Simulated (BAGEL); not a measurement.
# CH3ClF2Si (SMILES F[SiH](F)CCl) at B3LYP/def2-SVP (density fitting with qzvpp-jkfit)

What is the energy change on altering one bond length of CH3ClF2Si at B3LYP/def2-SVP (density fitting with qzvpp-jkfit)? 

Program for the calculation: BAGEL 1.2.2.

1 further run of the same task is left out (set aside as unsound or not needed).

### 1 The molecule

CH3ClF2Si has 8 atoms, charge 0, and is taken as a singlet. As SMILES, `F[SiH](F)CCl`. The shape is that of a GFN2-xTB optimisation. This is one conformer, not always the lowest.

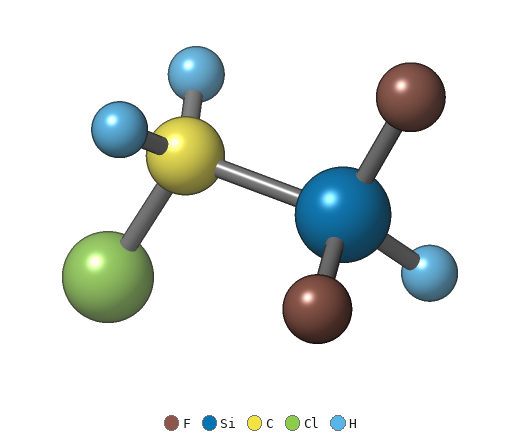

The structure, seen from a chosen angle (fluorine brown, silicon blue, carbon yellow, chlorine green, hydrogen blue).

### 2 The energy at B3LYP/def2-SVP (density fitting with qzvpp-jkfit)

Input file input.json:

```json
{ "bagel" : [

{
  "title" : "molecule",
  "basis" : "svp",
  "df_basis" : "qzvpp-jkfit",
  "angstrom" : "true",
  "geometry" : [
    { "atom" : "F", "xyz" : [      -0.112730,      -1.117290,       1.786310 ] },
    { "atom" : "Si", "xyz" : [       0.486400,      -0.021870,       0.788250 ] },
    { "atom" : "F", "xyz" : [       1.904910,      -0.641460,       0.410540 ] },
    { "atom" : "C", "xyz" : [      -0.617930,       0.000530,      -0.755770 ] },
    { "atom" : "Cl", "xyz" : [      -0.120740,       1.307930,      -1.878760 ] },
    { "atom" : "H", "xyz" : [       0.676380,       1.221160,       1.487100 ] },
    { "atom" : "H", "xyz" : [      -1.664230,       0.181480,      -0.518450 ] },
    { "atom" : "H", "xyz" : [      -0.552060,      -0.930490,      -1.319220 ] }
  ]
},

{
  "title" : "ks",
  "xc_func" : "b3lyp"
},

{
  "title" : "print",
  "file" : "orbitals.molden",
  "orbitals" : "true"
}

]}
```

Run with:

```
$ BAGEL_NUM_THREADS=1 BAGEL input.json > input.out
```

Output:

```text
* using 1 threads per process

  ===============================================================
  ===============================================================

  *** Geometry ***

  { "atom" : "F", "xyz" : [     -0.213029,     -2.111372,      3.375637 ] },
  { "atom" : "Si", "xyz" : [      0.919163,     -0.041328,      1.489577 ] },
  { "atom" : "F", "xyz" : [      3.599758,     -1.212184,      0.775808 ] },
  { "atom" : "C", "xyz" : [     -1.167718,      0.001002,     -1.428198 ] },
  { "atom" : "Cl", "xyz" : [     -0.228166,      2.471629,     -3.550342 ] },
  { "atom" : "H", "xyz" : [      1.278173,      2.307658,      2.810212 ] },
  { "atom" : "H", "xyz" : [     -3.144939,      0.342947,     -0.979729 ] },
  { "atom" : "H", "xyz" : [     -1.043242,     -1.758371,     -2.492964 ] },

  Number of auxiliary basis functions:      539

  Since a DF basis is specified, we compute 2- and 3-index integrals:
    o Being stored without compression. Storage requirement is 0.037 GB

  Number of basis functions:       93
  Number of electrons      :       58

    * METHOD: MOLECULE                             0.24

  *** Kohn-Sham DFT ***

    * Removing 15183 points whose weight is below 1.00e-10
    * Grid points: 104065

  === Nuclear Repulsion ===
   295.1813248161

       - DIIS with orbital gradients will be used.

  === KS iteration (b3lyp / svp) ===
      0       -959.63435384          0.10252549           0.39
      1       -908.52572197          0.15364489           0.37
      2       -896.78698466          0.20069485           0.37
      3       -972.50603621          0.10316020           0.37
      4       -987.77718372          0.04114788           0.37
      5       -988.57381048          0.02651469           0.37
      6       -988.91811148          0.01181660           0.37
      7       -989.00710303          0.00421917           0.37
      8       -989.01510532          0.00195771           0.37
      9       -989.01723254          0.00050997           0.37
     10       -989.01736519          0.00021797           0.37
     11       -989.01739384          0.00002675           0.37
     12       -989.01739421          0.00000704           0.37
     13       -989.01739423          0.00000439           0.37
     14       -989.01739424          0.00000125           0.37
     15       -989.01739424          0.00000028           0.37
     16       -989.01739424          0.00000017           0.37
     17       -989.01739424          0.00000005           0.37
     18       -989.01739424          0.00000001           0.37
     19       -989.01739424          0.00000000           0.37
    * SCF iteration converged.

    * Permanent dipole moment:
           (    0.567353,    -0.156489,    -0.028698) a.u.

    * METHOD: KS                                   7.89

    * METHOD: PRINT                                0.02

  ===============================================================
```

Run time: 8.4 s. Hardware: 1 thread of Arm Neoverse V2, shared host; peak memory 0.49 GiB.

### 3 The distorted shape

Input file input.json:

```json
{ "bagel": [

{
  "title": "molecule",
  "basis": "svp",
  "df_basis": "qzvpp-jkfit",
  "angstrom": true,
  "geometry": [
    { "atom": "F", "xyz": [   -0.261888,   -1.509512,    2.123209 ] },
    { "atom": "Si", "xyz": [    0.337242,   -0.414092,    1.125149 ] },
    { "atom": "F", "xyz": [    1.755752,   -1.033682,    0.747439 ] },
    { "atom": "C", "xyz": [   -0.767088,   -0.391692,   -0.418871 ] },
    { "atom": "Cl", "xyz": [   -0.120740,    1.307930,   -1.878760 ] },
    { "atom": "H", "xyz": [    0.527222,    0.828938,    1.823999 ] },
    { "atom": "H", "xyz": [   -1.813388,   -0.210742,   -0.181551 ] },
    { "atom": "H", "xyz": [   -0.701218,   -1.322712,   -0.982321 ] }
  ]
},
{ "title": "ks", "xc_func": "b3lyp" },
{ "title": "print", "file": "orbitals.molden", "orbitals": true }

]}
```

Run with:

```
$ BAGEL_NUM_THREADS=1 BAGEL input.json > input.out
```

Output:

```text
* using 1 threads per process

  ===============================================================
  ===============================================================

  *** Geometry ***

  { "atom" : "F", "xyz" : [     -0.494897,     -2.852564,      4.012284 ] },
  { "atom" : "Si", "xyz" : [      0.637295,     -0.782520,      2.126223 ] },
  { "atom" : "F", "xyz" : [      3.317890,     -1.953376,      1.412455 ] },
  { "atom" : "C", "xyz" : [     -1.449586,     -0.740191,     -0.791551 ] },
  { "atom" : "Cl", "xyz" : [     -0.228166,      2.471629,     -3.550342 ] },
  { "atom" : "H", "xyz" : [      0.996305,      1.566466,      3.446859 ] },
  { "atom" : "H", "xyz" : [     -3.426807,     -0.398245,     -0.343082 ] },
  { "atom" : "H", "xyz" : [     -1.325110,     -2.499563,     -1.856318 ] },

  Number of auxiliary basis functions:      539

  Since a DF basis is specified, we compute 2- and 3-index integrals:
    o Being stored without compression. Storage requirement is 0.037 GB

  Number of basis functions:       93
  Number of electrons      :       58

    * METHOD: MOLECULE                             0.24

  *** Kohn-Sham DFT ***

    * Removing 14511 points whose weight is below 1.00e-10
    * Grid points: 104737

  === Nuclear Repulsion ===
   277.4168252808

       - DIIS with orbital gradients will be used.

  === KS iteration (b3lyp / svp) ===
      0       -956.09251520          0.09751137           0.39
      1       -883.09488153          0.19068390           0.37
      2       -854.30977000          0.20786469           0.37
      3       -921.56895691          0.09666096           0.37
      4       -957.23497787          0.11500132           0.37
      5       -971.87633171          0.06861207           0.37
      6       -988.24324675          0.03215368           0.37
      7       -981.28956751          0.06013048           0.37
      8       -988.91984892          0.00834116           0.37
      9       -988.96306202          0.00377152           0.37
     10       -988.97040180          0.00136986           0.37
     11       -988.97144736          0.00039860           0.37
     12       -988.97159271          0.00010554           0.37
     13       -988.97158494          0.00014058           0.37
     14       -988.97160023          0.00002021           0.37
     15       -988.97160053          0.00000332           0.37
     16       -988.97160053          0.00000235           0.37
     17       -988.97160054          0.00000030           0.37
     18       -988.97160054          0.00000021           0.37
     19       -988.97160054          0.00000016           0.37
     20       -988.97160054          0.00000002           0.37
     21       -988.97160054          0.00000000           0.37
    * SCF iteration converged.

    * Permanent dipole moment:
           (    0.662226,     0.173089,    -0.364625) a.u.

    * METHOD: KS                                   8.65

    * METHOD: PRINT                                0.02

  ===============================================================
```

Wall time 9.3 s (1 thread of Arm Neoverse V2, shared host); peak memory 0.49 GiB.

### 4 Outcome

Level: B3LYP/def2-SVP (density fitting with qzvpp-jkfit).

```
                                                          quantity          value
                                         first shape: total energy  -989.01739 Eh
                                        first shape: dipole moment         1.50 D
                                          first shape: HOMO energy       -8.09 eV
                                          first shape: LUMO energy        0.04 eV
                                        first shape: HOMO–LUMO gap        8.13 eV
                                     distorted shape: total energy  -988.97160 Eh
                                    distorted shape: dipole moment         1.97 D
                                      distorted shape: HOMO energy       -8.10 eV
                                      distorted shape: LUMO energy       -3.54 eV
                                    distorted shape: HOMO–LUMO gap        4.56 eV
energy change with the C4–Cl5 bond stretched from 1.794 to 2.332 Å       1.246 eV
```

What this shows: With the C4–Cl5 bond stretched from 1.794 to 2.332 Å the energy rises by 1.25 eV (120 kJ/mol). The first shape isn't relaxed at this level, so the change isn't measured from a minimum.
